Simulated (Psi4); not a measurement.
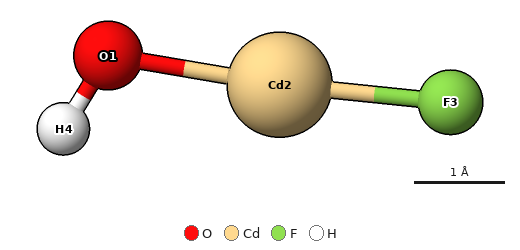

*The structure (ball-and-stick view, seen on its broad side; atoms are numbered from 1 in the order of the input). Sticks mark near contacts.*

Bond lengths as drawn: Cd–F 1.93 Å, Cd–O 1.95 Å and H–O 0.96 Å.

Single-point calculation of CdHOF

System: CdHOF, SMILES [OH][Cd][F].
Method: TPSSh/def2-TZVPP, RKS, core potentials def2 (Psi4 1.11).

The geometry comes from this level: PBE0-D4/def2-TZVP.

Input file (input.dat)
```
memory 1600 mb

molecule geom {
  0 1
  O     -0.855700     0.706600    -0.796900
  Cd     0.572200    -0.196100     0.181200
  F      2.065500    -1.026500     1.074500
  H     -1.726600     0.455700    -0.479200
  symmetry c1
}

set globals {
  basis              def2-TZVPP
  scf_type           df
  damping_percentage 30
}

result = energy('tpssh')
print_variables()
```

Run as:
```bash
psi4 -i input.dat -o output.dat -n 1
```

The program's output
```
Psi4 1.11 release

   => Loading Basis Set <=

    Name: DEF2-TZVPP
    Role: ORBITAL
    Keyword: BASIS

    !!!  WARNING: ECP capability is in beta. Please check occupations closely.  !!!

         ---------------------------------------------------------
                                   SCF
                              RKS Reference
                        1 Threads,   1525 MiB Core
         ---------------------------------------------------------

  ==> Geometry <==

    Molecular point group: c1
    Full point group: C1

    Geometry (in Angstrom), charge = 0, multiplicity = 1:

       Center              X                  Y                   Z               Mass
    ------------   -----------------  -----------------  -----------------  -----------------
         O           -1.449342908679     0.907241319089    -0.982510006836    15.994914619570
         CD          -0.021442908679     0.004541319089    -0.004410006836   113.903365090000
         F            1.471857091321    -0.825858680911     0.888889993164    18.998403162730
         H           -2.320242908679     0.656341319089    -0.664810006836     1.007825032230

  Running in c1 symmetry.

  Rotational constants: A =     22.21501  B =      0.12311  C =      0.12243 [cm^-1]
  Rotational constants: A = 665989.36928  B =   3690.67681  C =   3670.33710 [MHz]
  Nuclear repulsion =  112.371744168452153

  Charge       = 0
  Multiplicity = 1
  Electrons    = 38
  Nalpha       = 19
  Nbeta        = 19

  ==> Algorithm <==

  SCF Algorithm Type is DF.
  DIIS enabled.
  MOM disabled.
  Fractional occupation disabled.
  Guess Type is SAD.
  Energy threshold   = 1.00e-06
  Density threshold  = 1.00e-06
  Integral threshold = 1.00e-12

  ==> Primary Basis <==

  Basis Set: DEF2-TZVPP
    Blend: DEF2-TZVPP
    Number of shells: 44
    Number of basis functions: 132
    Number of Cartesian functions: 158
    Spherical Harmonics?: true
    Max angular momentum: 4

  Core potential: DEF2-TZVPP
    Number of shells: 4
    Number of ECP primitives: 14
    Number of ECP core electrons: 28
    Max angular momentum: 3

  ==> DFT Potential <==

   => LibXC <=

    Version 7.1.2

   => Composite Functional: TPSSH <=

    TPSSh Hyb-GGA Exchange-Correlation Functional

    Deriv               =              1
    GGA                 =           TRUE
    Meta                =           TRUE

    Exchange Hybrid     =           TRUE
    MP2 Hybrid          =          FALSE

   => Exchange Functionals <=

    0.9000   Tao, Perdew, Staroverov & Scuseria

   => Exact (HF) Exchange <=

    0.1000               HF

   => Correlation Functionals <=

    1.0000   Tao, Perdew, Staroverov & Scuseria

   => LibXC Density Thresholds  <==

    XC_HYB_MGGA_XC_TPSSH:  1.00E-15

   => Molecular Quadrature <=

    Radial Scheme          =       TREUTLER
    Pruning Scheme         =           NONE
    Nuclear Scheme         =       TREUTLER

    Blocking Scheme        =         OCTREE
    BS radius alpha        =              1
    Pruning alpha          =              1
    Radial Points          =             75
    Spherical Points       =            302
    Total Points           =          87124
    Total Blocks           =            708
    Max Points             =            255
    Max Functions          =            129
    Weights Tolerance      =       1.00E-15

   => Loading Basis Set <=

    Name: (DEF2-TZVPP AUX)
    Role: JKFIT
    Keyword: DF_BASIS_SCF

  ==> Integral Setup <==

  DFHelper Memory: AOs need 0.058 GiB; user supplied 0.544 GiB.
  SCF_SUBTYPE=INCORE selected. In-core MEM_DF algorithm will be used.
  Using in-core AOs.

  ==> MemDFJK: Density-Fitted J/K Matrices <==

    J tasked:                   Yes
    K tasked:                   Yes
    wK tasked:                   No
    Memory [MiB]:               556
    Algorithm:                 Core
    Schwarz Cutoff:           1E-12
    Mask sparsity (%):       6.5771
    Fitting Condition:        1E-10

   => Auxiliary Basis Set <=

  Basis Set: (DEF2-TZVPP AUX)
    Blend: DEF2-UNIVERSAL-JKFIT
    Number of shells: 105
    Number of basis functions: 427
    Number of Cartesian functions: 590
    Spherical Harmonics?: true
    Max angular momentum: 6

  Cached 100.0% of DFT collocation blocks in 0.574 [GiB].

  Minimum eigenvalue in the overlap matrix is 2.6533299921E-03.
  Reciprocal condition number of the overlap matrix is 5.1645889897E-04.
    Using symmetric orthogonalization.

  ==> Pre-Iterations <==

  SCF Guess: Superposition of Atomic Densities via on-the-fly atomic UHF (no occupation information).

   -------------------------
    Irrep   Nso     Nmo
   -------------------------
     A        132     132
   -------------------------
    Total     132     132
   -------------------------

  ==> Iterations <==

                           Total Energy        Delta E     RMS |[F,P]|

   @DF-RKS iter SAD:  -342.33314937321671   -3.42333e+02   0.00000e+00
   @DF-RKS iter   1:  -343.05114677842550   -7.17997e-01   7.96588e-03 DIIS/ADIIS
   @DF-RKS iter   2:  -339.70034120745214    3.35081e+00   1.95590e-02 DIIS/ADIIS/DAMP=30%
   @DF-RKS iter   3:  -340.66232264454840   -9.61981e-01   3.87749e-03 DIIS/ADIIS/DAMP=30%
   @DF-RKS iter   4:  -342.27979431407755   -1.61747e+00   4.37519e-03 DIIS/ADIIS/DAMP=30%
   @DF-RKS iter   5:  -343.21655127420490   -9.36757e-01   2.57693e-03 DIIS/ADIIS/DAMP=30%
   @DF-RKS iter   6:  -343.26556497077462   -4.90137e-02   1.50910e-03 DIIS/ADIIS/DAMP=30%
   @DF-RKS iter   7:  -343.25511408888491    1.04509e-02   6.83297e-04 DIIS/ADIIS/DAMP=30%
   @DF-RKS iter   8:  -343.40065633117786   -1.45542e-01   4.25739e-04 DIIS/ADIIS/DAMP=30%
   @DF-RKS iter   9:  -343.42659112238442   -2.59348e-02   2.86458e-04 DIIS/ADIIS/DAMP=30%
   @DF-RKS iter  10:  -343.43574424257969   -9.15312e-03   1.50025e-04 DIIS/ADIIS/DAMP=30%
   @DF-RKS iter  11:  -343.44422428472518   -8.48004e-03   6.73567e-05 DIIS/DAMP=30%
   @DF-RKS iter  12:  -343.45361281803019   -9.38853e-03   4.72087e-05 DIIS/DAMP=30%
   @DF-RKS iter  13:  -343.45539311197820   -1.78029e-03   2.74990e-05 DIIS/DAMP=30%
   @DF-RKS iter  14:  -343.45700672578499   -1.61361e-03   1.57917e-05 DIIS/DAMP=30%
   @DF-RKS iter  15:  -343.45692951877572    7.72070e-05   1.52071e-06 DIIS/DAMP=30%
   @DF-RKS iter  16:  -343.45941522282806   -2.48570e-03   4.72124e-06 DIIS/DAMP=30%
   @DF-RKS iter  17:  -343.45909483634642    3.20386e-04   1.64641e-06 DIIS/DAMP=30%
   @DF-RKS iter  18:  -343.45934032619488   -2.45490e-04   9.25699e-07 DIIS/DAMP=30%
   @DF-RKS iter  19:  -343.45948257253502   -1.42246e-04   8.96261e-07 DIIS/DAMP=30%
   @DF-RKS iter  20:  -343.45948349871520   -9.26180e-07   4.07178e-07 DIIS/DAMP=30%
  Energy and wave function converged.

  ==> Post-Iterations <==

   Electrons on quadrature grid:
      Ntotal   =   37.9999980869 ; deviation = -1.913e-06

    Orbital Energies [Eh]
    ---------------------

    Doubly Occupied:

       1A    -24.529207     2A    -19.045518     3A     -4.135333
       4A     -2.660971     5A     -2.659894     6A     -2.655805
       7A     -1.066665     8A     -0.940759     9A     -0.548937
      10A     -0.529690    11A     -0.527709    12A     -0.524106
      13A     -0.524095    14A     -0.420225    15A     -0.353862
      16A     -0.327454    17A     -0.326177    18A     -0.308388
      19A     -0.277172

    Virtual:

      20A     -0.081979    21A     -0.017829    22A     -0.012084
      23A      0.041814    24A      0.116219    25A      0.136670
      26A      0.208734    27A      0.209199    28A      0.361429
      29A      0.393774    30A      0.430062    31A      0.438362
      32A      0.440593    33A      0.443470    34A      0.537094
      35A      0.557031    36A      0.559680    37A      0.607189
      38A      0.644158    39A      0.673673    40A      0.684646
      41A      0.756984    42A      0.873710    43A      0.898722
      44A      0.999815    45A      1.202583    46A      1.334941
      47A      1.380259    48A      1.462807    49A      1.581029
      50A      1.589283    51A      1.589686    52A      1.598748
      53A      1.759873    54A      1.780306    55A      1.818832
      56A      1.841509    57A      1.841955    58A      1.876794
      59A      1.926778    60A      1.979718    61A      1.999472
      62A      1.999687    63A      2.152362    64A      2.156755
      65A      2.205226    66A      2.336296    67A      2.338046
      68A      2.375420    69A      2.400787    70A      2.461914
      71A      2.588758    72A      2.592852    73A      2.741568
      74A      2.809162    75A      3.084961    76A      3.229602
      77A      3.230549    78A      3.257970    79A      3.345979
      80A      3.381704    81A      3.444109    82A      3.613679
      83A      3.725007    84A      3.871434    85A      4.024876
      86A      4.059290    87A      4.229582    88A      4.850003
      89A      5.062245    90A      5.149311    91A      5.155896
      92A      5.157022    93A      5.158613    94A      5.187398
      95A      5.239483    96A      5.325827    97A      5.448043
      98A      5.497968    99A      5.724948   100A      6.074247
     101A      6.086928   102A      6.089243   103A      6.089244
     104A      6.092675   105A      6.092911   106A      6.092980
     107A      6.094523   108A      6.154728   109A      6.387370
     110A      6.446514   111A      6.477041   112A      6.676096
     113A      6.723543   114A      6.908727   115A      6.964844
     116A      6.965637   117A      6.976507   118A      6.976668
     119A      6.983104   120A      6.983124   121A      7.064297
     122A      7.189844   123A      7.416263   124A      8.315929
     125A      8.316054   126A      8.402626   127A      8.405275
     128A      8.777322   129A     35.773723   130A     43.473767
     131A     56.763516   132A    115.007365

    Final Occupation by Irrep:
              A
    DOCC [    19 ]
    NA   [    19 ]
    NB   [    19 ]

  @DF-RKS Final Energy:  -343.45948349871520

   => Energetics <=

    Nuclear Repulsion Energy =            112.3717441684521532
    One-Electron Energy =                -765.4174450716895990
    Two-Electron Energy =                 341.1184147668035962
    DFT Exchange-Correlation Energy =     -31.5321973622812948
    Empirical Dispersion Energy =           0.0000000000000000
    VV10 Nonlocal Energy =                  0.0000000000000000
    Total Energy =                       -343.4594834987152012

Computation Completed

Properties will be evaluated at   0.000000,   0.000000,   0.000000 [a0]

Properties computed using the SCF density matrix

 Multipole Moments:

 ------------------------------------------------------------------------------------
     Multipole            Electronic (a.u.)      Nuclear  (a.u.)        Total (a.u.)
 ------------------------------------------------------------------------------------

 L = 1.  Multiply by 2.5417464519 to convert [e a0] to [Debye]
 Dipole X            :          1.2755071           -2.0732762           -0.7977691
 Dipole Y            :         -1.0777458            1.0816228            0.0038770
 Dipole Z            :          1.1829446           -1.1585538            0.0243908
 Magnitude           :                                                    0.7981513

 ------------------------------------------------------------------------------------

	total time  =         12 seconds =       0.20 minutes

  Variable Map:
  ----------------------------------------------------------------------------
  "CURRENT ENERGY"              =>    -343.459483498715
  "CURRENT REFERENCE ENERGY"    =>    -343.459483498715
  "DD SOLVATION ENERGY"         =>       0.000000000000
  "DFT FUNCTIONAL TOTAL ENERGY" =>    -343.459483498715
  "DFT TOTAL ENERGY"            =>    -343.459483498715
  "DFT VV10 ENERGY"             =>       0.000000000000
  "DFT XC ENERGY"               =>     -31.532197362281
  "GRID ELECTRONS ALPHA"        =>      18.999999043428
  "GRID ELECTRONS BETA"         =>      18.999999043428
  "GRID ELECTRONS TOTAL"        =>      37.999998086857
  "NUCLEAR REPULSION ENERGY"    =>     112.371744168452
  "ONE-ELECTRON ENERGY"         =>    -765.417445071690
  "PCM POLARIZATION ENERGY"     =>       0.000000000000
  "PE ENERGY"                   =>       0.000000000000
  "SCF ITERATION ENERGY"        =>    -343.459483498715
  "SCF ITERATIONS"              =>      20.000000000000
  "SCF TOTAL ENERGY"            =>    -343.459483498715
  "TWO-ELECTRON ENERGY"         =>     341.118414766804
  "XC GRID RADIAL POINTS"       =>      75.000000000000
  "XC GRID SPHERICAL POINTS"    =>     302.000000000000
  "XC GRID TOTAL POINTS"        =>   87124.000000000000

  Array Variable Map:
  ----------------------------------------------------------------------------
  "CURRENT DIPOLE"              =>      -0.797769101785 ... 0.024390766800 1 by 3
  "SCF DIPOLE"                  =>      -0.797769101785 ... 0.024390766800 1 by 3
  "SCF TOTAL ENERGIES"          =>    -342.333149373217 ... -343.459483498715 1 by 21

    Psi4 run time: 0:00:12.84
```

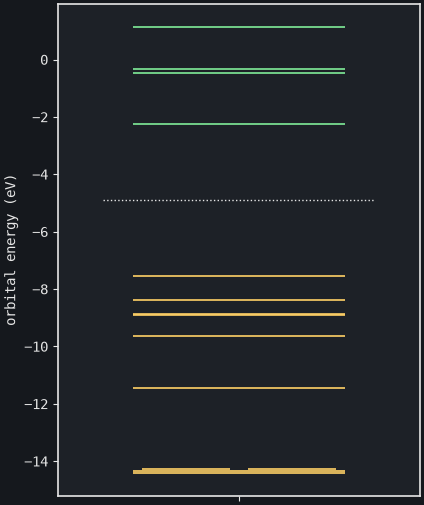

*Orbital energies near the frontier; the dotted line parts filled from empty levels, and levels within 0.02 eV of each other stand side by side.*

Highest filled −7.54 eV, lowest empty −2.23 eV, 5.31 eV apart.

Key numbers

- outcome: converged
- total energy: −343.459483 hartree
- basis functions: 132
- HOMO: −7.54 eV
- LUMO: −2.23 eV
- dipole moment: 2.03 D
- hardware: 1 thread of AMD EPYC (Zen 5), 16 GiB of memory available, shared host
- wall time: 14 s
- peak memory: 0.88 GiB
